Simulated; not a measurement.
# C2H6BF: molecular dynamics, part 2 of 2

The plan is to follow the molecule's vibrations and see whether its bonds hold. The start is relaxed first. Runs: 150 steps of 0.5 fs at constant energy, with velocities drawn for 700 K; 150 steps of 1 fs under a Langevin thermostat at 1500 K. SMILES of the start: CB(C)F.

RKS PBE-D4/def2-SVP. Earlier steps stand in the parts before.

## Step 9: The output, continued: dynamics from the start

Output, continued (excerpt; [...] marks lines left out):

```text
md step    75: t =    75.00 fs  T =  1092.2 K  F+E_penalty+E_count = -5554.74264425 eV  E_kin = 1.411793 eV  (27 SCF iters, 5 dispersion substeps)
[...]
md step    94: t =    94.00 fs  T =  1085.1 K  F+E_penalty+E_count = -5554.79609399 eV  E_kin = 1.402553 eV  (28 SCF iters, 5 dispersion substeps)
[...]
md step   113: t =   113.00 fs  T =  1042.4 K  F+E_penalty+E_count = -5555.06869580 eV  E_kin = 1.347426 eV  (30 SCF iters, 5 dispersion substeps)
[...]
md step   132: t =   132.00 fs  T =  1202.2 K  F+E_penalty+E_count = -5555.24046303 eV  E_kin = 1.553987 eV  (27 SCF iters, 5 dispersion substeps)
[...]
md step   149: t =   149.00 fs  T =  1300.5 K  F+E_penalty+E_count = -5554.59658789 eV  E_kin = 1.681066 eV  (29 SCF iters, 5 dispersion substeps)
[...]
Atom 0 at     0.416203    -0.066840     0.032997 Å, force     2.342669    -0.463167     3.053248 eV/Å
Atom 1 at     0.889601     0.070719     1.437584 Å, force    -1.087120    -0.416924    -2.094982 eV/Å
Atom 2 at     1.623047     0.417101    -0.863507 Å, force    -0.268225    -1.838260     5.463097 eV/Å
Atom 3 at     2.454265    -0.154235    -0.300677 Å, force    -0.630751     0.201241    -1.026915 eV/Å
Atom 4 at     1.572909     0.152541    -1.858617 Å, force     0.176915     0.698255    -3.042292 eV/Å
Atom 5 at     1.666377     1.264545    -0.135334 Å, force     0.505403     1.358101    -1.767509 eV/Å
Atom 6 at    -1.071187    -0.391376    -0.045657 Å, force    -1.137886    -0.035739    -0.386008 eV/Å
Atom 7 at    -1.453566    -0.304414    -1.111170 Å, force    -0.051124    -0.179533     0.936564 eV/Å
Atom 8 at    -1.546801    -1.259958     0.549411 Å, force     0.819709     1.050976    -0.766018 eV/Å
Atom 9 at    -1.307183     0.559102     0.530200 Å, force    -0.669591    -0.374948    -0.369186 eV/Å
Dipole moment:    -0.173504    -0.014592    -0.284708 e Å
```

It took 2.7 min on 1 thread of Intel Xeon 6975P-C (Granite Rapids), shared host; peak memory 0.13 GiB.

## Step 10: What the atoms did

The trajectory, every 6 steps (energies from step 0):

| time (fs) | T (K) | potential energy change (meV/atom) |
| --- | --- | --- |
| 0.0 | 1350 | 0.0 |
| 6.0 | 761 | 70.8 |
| 12.0 | 823 | 77.6 |
| 18.0 | 629 | 109.6 |
| 24.0 | 826 | 91.9 |
| 30.0 | 849 | 109.5 |
| 36.0 | 1215 | 99.7 |
| 42.0 | 1324 | 82.6 |
| 48.0 | 804 | 163.3 |
| 54.0 | 1519 | 76.5 |
| 60.0 | 1101 | 117.1 |
| 66.0 | 1214 | 143.4 |
| 72.0 | 935 | 162.3 |
| 78.0 | 991 | 149.2 |
| 84.0 | 980 | 155.9 |
| 90.0 | 1051 | 140.3 |
| 96.0 | 1108 | 128.7 |
| 102.0 | 968 | 132.2 |
| 108.0 | 1450 | 70.6 |
| 114.0 | 1049 | 112.6 |
| 120.0 | 838 | 134.2 |
| 126.0 | 976 | 125.1 |
| 132.0 | 1202 | 95.1 |
| 138.0 | 1408 | 131.1 |
| 144.0 | 1206 | 178.1 |
| 150.0 | 1457 | 161.2 |

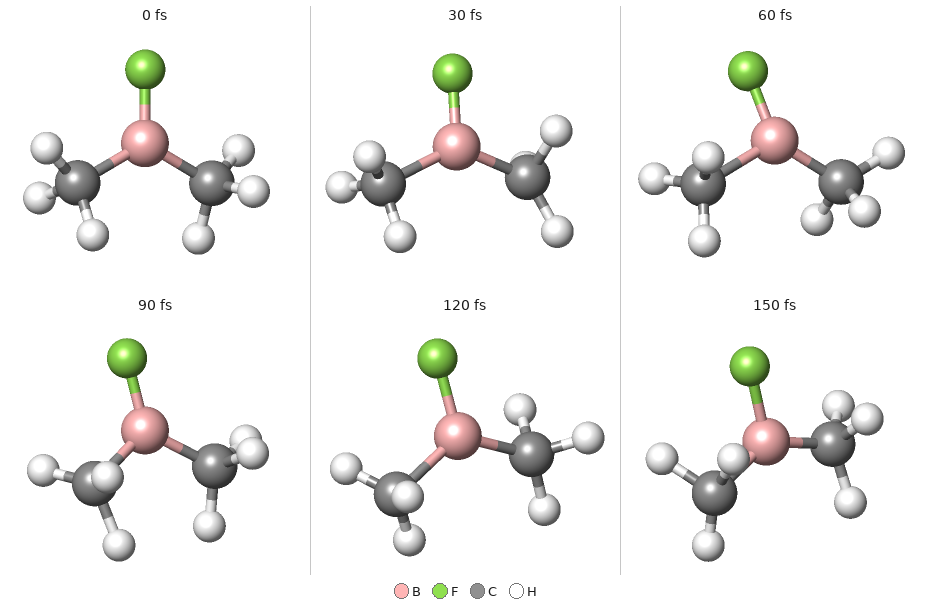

Six frames of the run, seen from a chosen angle. Sticks join atoms within a bonding distance in each frame.

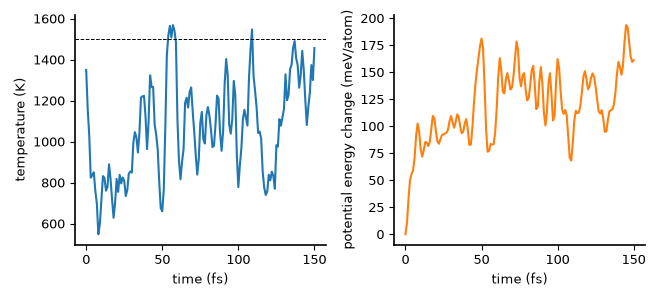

Traces against time; each panel has its own scale. The dashed line is the set temperature.

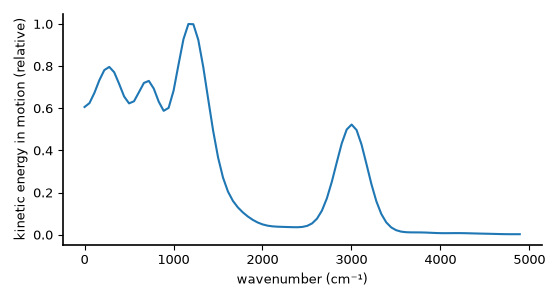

Power spectrum of the mass-weighted velocities; a run of 150 fs resolves no finer than about 440 cm⁻¹.

Maxima of the velocity power spectrum (cm⁻¹, relative height; resolution about 440 cm⁻¹): 280 (80), 720 (73), 1170 (100), 3000 (52).

## Step 11: Snapshots as a file

Positions (Å) and forces (eV/Å):

```xyz
10
time_fs=19.0 T=702 dE=1.0730
B     0.079   -0.049   -0.155   -3.007   -1.137    3.828
F    -0.044   -0.301    1.274    1.320    0.410   -1.946
C     1.480    0.144   -0.734    0.167    1.498    1.926
H     2.195   -0.559   -1.037    0.857   -2.548   -0.446
H     1.447    0.735   -1.614   -0.116    1.549   -1.254
H     2.104    0.628    0.095   -0.699    0.174   -0.701
C    -1.500   -0.066   -0.579    0.141    1.080    0.052
H    -1.903   -1.014   -0.099    0.291    0.376   -0.917
H    -2.207    0.732   -0.053    1.614   -0.965   -0.853
H    -1.605    0.046   -1.687   -0.567   -0.437    0.312
10
time_fs=38.0 T=1224 dE=0.9506
B     0.001    0.003   -0.005    3.210    1.181    0.043
F     0.106   -0.387    1.267   -0.079   -0.336    1.058
C     1.489    0.251   -0.640   -1.092    0.570    0.687
H     1.541   -0.880   -0.566    1.324    0.361   -0.118
H     1.503    0.512   -1.720    0.070    0.033    0.222
H     2.265    0.907   -0.021   -1.371   -1.716   -0.948
C    -1.375   -0.051   -0.579   -3.875    1.435    0.237
H    -1.742   -1.105   -0.600    0.090    0.105   -0.845
H    -2.062    0.256    0.315    0.913   -0.115   -0.758
H    -1.762    0.693   -1.377    0.809   -1.517    0.423
10
time_fs=56.0 T=1508 dE=0.8354
B     0.028   -0.038    0.109    1.016    1.060   -3.163
F     0.317   -0.498    1.281   -0.437   -0.790    2.571
C     1.442    0.264   -0.636   -0.721   -0.333   -2.857
H     1.868   -0.751   -0.495    0.653    0.101    0.011
H     1.690    0.572   -1.792   -1.147   -0.618    2.439
H     1.957    0.976   -0.022    0.938    0.635    0.819
C    -1.365    0.001   -0.586    2.580    1.838   -1.667
H    -1.252   -0.726   -1.382   -0.303   -1.172   -0.405
H    -2.237   -0.032   -0.043   -2.654   -0.574    1.586
H    -1.405    0.905   -1.267    0.074   -0.147    0.667
10
time_fs=75.0 T=1092 dE=1.4492
B     0.193   -0.180    0.152   -1.022    0.458   -0.413
F     0.510   -0.465    1.474   -1.216    0.115   -1.604
C     1.403    0.255   -0.761    0.095   -0.747    2.674
H     2.344   -0.271   -0.837    0.408   -1.799   -0.470
H     1.058    0.545   -1.707   -0.197    1.292   -1.837
H     1.957    0.934   -0.077   -0.667    1.464   -0.292
C    -1.422    0.093   -0.661    2.150   -0.262    0.637
H    -1.236   -0.187   -1.759   -0.399   -0.583    1.100
H    -2.372   -0.344   -0.186    1.042    0.562   -0.686
H    -1.481    1.209   -0.869   -0.194   -0.500    0.891
10
time_fs=94.0 T=1085 dE=1.3958
B     0.128   -0.112    0.138    6.584    0.130    2.898
F     0.537   -0.299    1.457   -1.159   -0.180   -0.860
C     1.351    0.311   -0.796    1.359    1.192    3.377
H     2.143   -0.500   -0.610   -0.469    1.145   -0.655
H     0.902    0.358   -1.734   -0.090   -0.026   -2.761
H     1.728    1.432   -0.511   -0.474   -2.490   -0.468
C    -1.170   -0.042   -0.409   -5.346   -2.870   -0.088
H    -1.031   -0.056   -1.491   -0.897   -0.140   -0.438
H    -2.028   -0.690    0.102    1.336    1.305   -1.251
H    -1.252    0.972   -0.082   -0.843    1.934    0.246
10
time_fs=112.0 T=1167 dE=1.1431
B     0.345    0.038    0.177   -2.859   -0.655   -0.549
F     0.584   -0.207    1.509    0.167    0.449   -1.393
C     1.495    0.316   -0.875   -1.785   -2.643   -1.050
H     2.268   -0.413   -0.552    0.629    0.530   -0.459
H     1.222    0.245   -2.014    0.049   -0.755    1.769
H     1.737    1.324   -0.910    1.444    2.743    0.756
C    -1.301   -0.147   -0.260   -0.650    2.787    0.807
H    -1.709   -0.309   -1.300    0.949    0.408    0.259
H    -1.829   -0.904    0.286   -0.045   -1.492    0.973
H    -2.056    0.741    0.194    2.101   -1.372   -1.113
10
time_fs=131.0 T=1328 dE=0.9490
B     0.318    0.070    0.167    0.376    0.550   -1.809
F     0.723   -0.089    1.405    0.085   -0.064    1.812
C     1.571    0.370   -0.797   -0.445    0.179   -1.858
H     2.468   -0.182   -0.588    0.839   -1.230    0.973
H     1.526    0.182   -1.910   -0.757    0.101    0.463
H     2.061    1.360   -0.792   -0.583    0.720    0.422
C    -1.238   -0.198   -0.150    3.889   -3.023   -1.016
H    -1.217   -0.602   -1.226   -1.024    1.381    0.840
H    -1.171   -1.202    0.396   -1.000    0.799    0.123
H    -1.840    0.551    0.315   -1.381    0.586    0.051
10
time_fs=150.0 T=1457 dE=1.6115
B     0.416   -0.067    0.033    2.343   -0.463    3.053
F     0.890    0.071    1.438   -1.087   -0.417   -2.095
C     1.623    0.417   -0.864   -0.268   -1.838    5.463
H     2.454   -0.154   -0.301   -0.631    0.201   -1.027
H     1.573    0.152   -1.859    0.177    0.698   -3.042
H     1.666    1.264   -0.135    0.505    1.358   -1.768
C    -1.071   -0.391   -0.046   -1.138   -0.036   -0.386
H    -1.454   -0.304   -1.111   -0.051   -0.179    0.937
H    -1.547   -1.260    0.549    0.820    1.051   -0.766
H    -1.307    0.559    0.530   -0.670   -0.375   -0.369
```

Reading of run 2. Against a set 1500 K the second half averages 1135 K with a spread of 197 K; 131 meV/atom has gone into potential energy, and a thermostat that acts over some 100 fs has not made it up in 150 fs. No bond forms or breaks.

## Step 12: What came out

The summary covers parts 1 to 2.

| quantity | value |
| --- | --- |
| relaxation of the start | 15 moves, 0.098 eV lower |
| run 1: length | 150 steps of 0.5 fs |
| run 1: temperature, first and last step | 700 and 379 K |
| run 1: temperature, second half | mean 424 K, from 300 to 596 K |
| run 1: potential energy, second half | +29 meV/atom from this run's first step |
| run 1: largest change of the total energy | 0.37 meV/atom |
| run 1: bonds formed or broken | 0 |
| run 2: length | 150 steps of 1 fs |
| run 2: temperature, first and last step | 1350 and 1457 K |
| run 2: temperature, second half | mean 1135 K, from 740 to 1547 K |
| run 2: potential energy, second half | +131 meV/atom from this run's first step |
| run 2: bonds formed or broken | 0 |

What this shows: Mean temperatures of the second halves: 424 K, 1135 K. No bond formed or broke in any run. Averages from a run of 150 fs with 10 atoms are rough. The nuclei move classically, without zero-point motion, which matters most for hydrogen.
